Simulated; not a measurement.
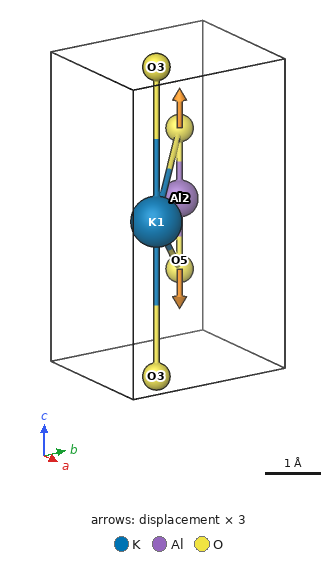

A relaxation of crystalline KAlO3 (a generated structure, set up in P-6m2) (coarse preliminary run). The starting structure is drawn; orange arrows show the displacements (the part carried along by the change of the cell is left out), 3 times their true length.

The picture is a ball-and-stick view of the cell of the calculation, seen slightly off an axis.

Level of theory: DFT PBE, scalar-relativistic, plane waves, PAW.

Input
```yaml
crystal:
  lattice:
    - [4.38563395, 0.0, 0.0]
    - [-2.19281697, 3.79807041, 0.0]
    - [0.0, 0.0, 5.80073685]
  atoms:
    - { symbol: K, position: [0.66666667, 0.33333333, 0.5] }
    - { symbol: Al, position: [0.33333333, 0.66666667, 0.5] }
    - { symbol: O, position: [0.66666667, 0.33333333, 0.0], spin: 1.0 }
    - { symbol: O, position: [0.33333333, 0.66666667, 0.72752646], spin: 1.0 }
    - { symbol: O, position: [0.33333333, 0.66666667, 0.27247354], spin: 1.0 }
basis:
  ecutwfc: 420
kpoints:
  mp_grid: { grid: [6, 6, 4] }
hamiltonian:
  xc: pbe
scf:
  occupations: { method: gaussian, width: 0.1 }
  lower_state_search: "off"
output:
  forces: true
  stress: true
  eigenvalues: true
  populations: true
magnetization:
  spin_polarized: true
relax:
  adjacent_minimum: "off"
  f_tol: 0.04
  max_steps: 70
  cell: { stress_tol: 0.4 }
```

Command:
```bash
dft run input.yaml --threads 1 --pin off --max-ram 2560MiB --backend cpu --events-out ev --progress --plain --runs-dir out
```

**Describe the change and its energy.**

Over 10 accepted moves (13 points after the start) the energy falls by 8.229 eV per cell of the calculation. The largest force component goes from 28 to 0.0076 eV/Å. Pressure: 48.96 GPa at the start and 0.25 GPa at the end. The SCF was repeated 3 times at an unchanged geometry on a basis and grid sized afresh for the cell, which shifted the energy by 0.351 eV per cell of the calculation at most. The largest moves relative to the cell, 0.26 Å, are those of O4 and O5. O5 goes along −c. K and Al stay in place. The drawn cell changes as follows: a = b 4.386 → 5.832 Å (+33.0 %), c 5.801 → 6.072 Å (+4.7 %); the volume changes by +85.1 %. Near-neighbour distances that change, for instance: K1–O4 2.855 → 3.744 Å, K1–Al2 2.532 → 3.367 Å, Al2–O4 1.320 → 1.637 Å, K1–O3 2.900 → 3.036 Å. The space group stays P-6m2 (No. 187).

Cost: the PBE cell relaxation behind this (5 atoms in its input) took 3.3 min on one thread of Intel Xeon Platinum 8259CL (Skylake/Cascade Lake), with a peak memory of 0.53 GiB. The host was shared, so the time is rough. The program was a development build.
